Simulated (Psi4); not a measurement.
**How methods differ on GeCNF3 (SMILES N#[C][Ge]([F])([F])[F])**

The species is GeCNF3 (6 atoms), meant as a singlet with charge 0. As SMILES, `N#[C][Ge]([F])([F])[F]`. Geometry: optimised at PBE0/def2-TZVP.

Quantity: the HOMO–LUMO gap, in eV. The values are calculated.

```
                                 level                    kind  program  value (eV)  CPU time
   PBE-D4/def2-TZVPP (density fitting)                     GGA     Psi4        6.98      71 s
r2SCAN-D4/def2-TZVPP (density fitting)                meta-GGA     Psi4        7.66   3.8 min
 B3LYP-D4/def2-TZVPP (density fitting)           global hybrid     Psi4        9.08      50 s
  PBE0-D4/def2-TZVPP (density fitting)           global hybrid     Psi4        9.62      45 s
  wB97M-V/def2-TZVPP (density fitting)  range-separated hybrid     Psi4       14.20   2.2 min
```

All-electron rows without a relativistic Hamiltonian named are non-relativistic. The values span 6.98 to 14.20 eV. Orbital gaps aren't excitation energies; they tend to grow with the share of exact exchange. Times are those of the runs behind each value, whatever else they computed, on shared processors: orders of magnitude only.

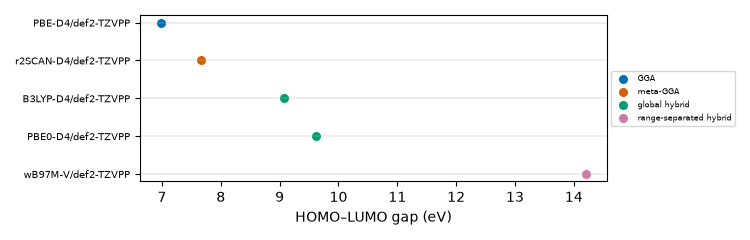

The values of the table, level by level.

Cost: 3 of the runs behind this (Psi4; inputs of 6 atoms) took 16 to 25 s of wall time each, on 2 threads of AMD EPYC 7R43 (Zen 3). Launch command of the longest: `psi4 job.dat job.out -n 2`. The hosts were shared with other jobs.
